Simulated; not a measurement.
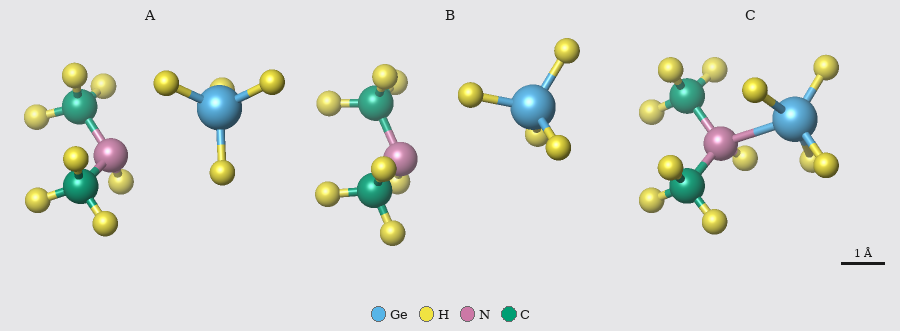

3 geometries from one relaxation of C2H11GeN (started from a transition state, displaced along its imaginary mode), in shuffled order. The picture is a ball-and-stick view, seen at a tilt.

Level of theory: RKS PBE0-D4/def2-TZVP. (force threshold 0.005 eV/Å; at most 200 steps)

Question: Order the frames from highest to lowest energy.

Answer: C, B, A. They are steps 0, 17, 40, at +53.2 kcal/mol, +2.08 kcal/mol relative to the last. The atom that moves furthest after the best rigid fit is an H atom (1.80 Å). Largest moves by element: H 1.80 Å, Ge 0.65 Å, N 0.44 Å, C 0.37 Å. Some distances before and after: Ge–H 2.139 → 3.564 Å, Ge–N 2.066 → 3.081 Å, C–Ge 2.982 → 3.754 Å, Ge–H 1.915 → 1.533 Å. Bonds break, among them: Ge–N (2.07 → 3.08 Å). Bond angles that change, for instance: H–Ge–H 157.2° → 111.2°, H–Ge–H 88.9° → 111.4°, H–Ge–H 88.9° → 107.7°. Over 38 accepted moves (40 points after the start) the energy falls by 53.2 kcal/mol. Largest force component: 7.2 eV/Å at the start, 0.0042 eV/Å at the end. The line search rejected the trial steps at points 8, 28 of the run, counted from 0. Cost: 91 s on 8 threads of Arm Neoverse V2, on a shared host.
